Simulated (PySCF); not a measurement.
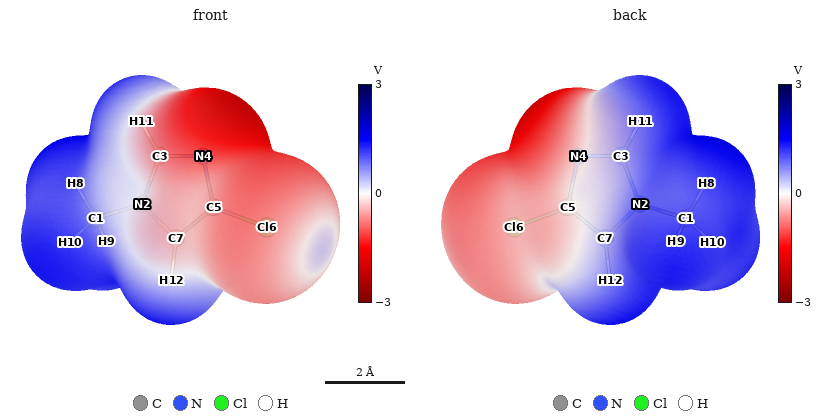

The picture shows: C4H5ClN2. The electrostatic potential painted on the density surface at 0.002 e/bohr³, seen from the front and from behind; the colour scale runs from red (negative) to blue (positive).

Geometry: GFN2-xTB.

These are results of PySCF 2.14.0, PBE0/def2-SVPD, SCF density, gas phase, not measurements.

Input file:

```
{"job": {"kind": "uv", "xc": "PBE0", "basis": "def2-SVPD", "nstates": 6, "ntriplets": 2}, "charge": 0, "multiplicity": 1}
C     -1.702057    -0.227719     0.072634
N     -0.299201     0.061452    -0.019039
C      0.283122     1.220413    -0.393838
N      1.587554     1.151880    -0.375435
C      1.869605    -0.108492     0.029510
Cl     3.468767    -0.661662     0.203117
C      0.716205    -0.811160     0.258873
H     -2.270054     0.666506    -0.176582
H     -1.972271    -1.027047    -0.620423
H     -1.958960    -0.543145     1.085515
H     -0.270063     2.094136    -0.673654
H      0.548551    -1.815848     0.583295
```

Launched as:

```sh
OMP_NUM_THREADS=1 python probes_run.py task.json out
```

**Which sites attract a positive test charge, and which a negative one?**

A positive charge is drawn to the negative regions and a negative charge to the positive ones. The most negative region (about −2.1 V) lies over N4, the most positive (about +1.6 V) over H8. Cl6 shows a σ-hole: about +0.2 V at the tip opposite its bond, against about −0.8 V on its flanks. N4 is a likely acceptor of a hydrogen bond.

Cost: the TDDFT PBE0/def2-SVPD run behind this (12 atoms in its input) took 27 s on one thread of Arm Neoverse V1, with a peak memory of 0.76 GiB. The host was shared with other jobs, which can slow a run.
